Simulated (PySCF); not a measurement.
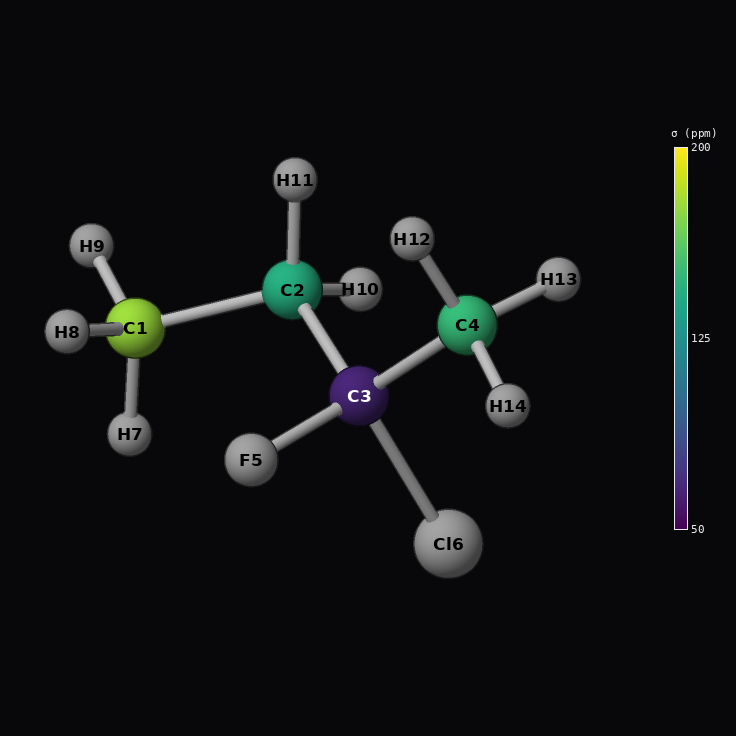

Atoms are coloured by their isotropic NMR shieldings (C only, the others grey). Geometry: an image of a reaction path computed with GFN2-xTB, not a minimum. Level of theory: GIAO PBE0/pcSseg-1 NMR shielding, non-relativistic, gas phase (PySCF 2.14.0).

Give the isotropic NMR shieldings of the C atoms atom by atom.

| atom | σ (ppm) |
| --- | --- |
| C1 | 177.7 |
| C2 | 143.6 |
| C3 | 66.0 |
| C4 | 150.4 |

Run time: the PBE0/pcSseg-1 NMR shielding run behind this (14 atoms in its input) took 12 s (wall time) on one thread of Arm Neoverse V2, with a peak memory of 0.74 GiB. The host was shared with other jobs, which can slow a run.
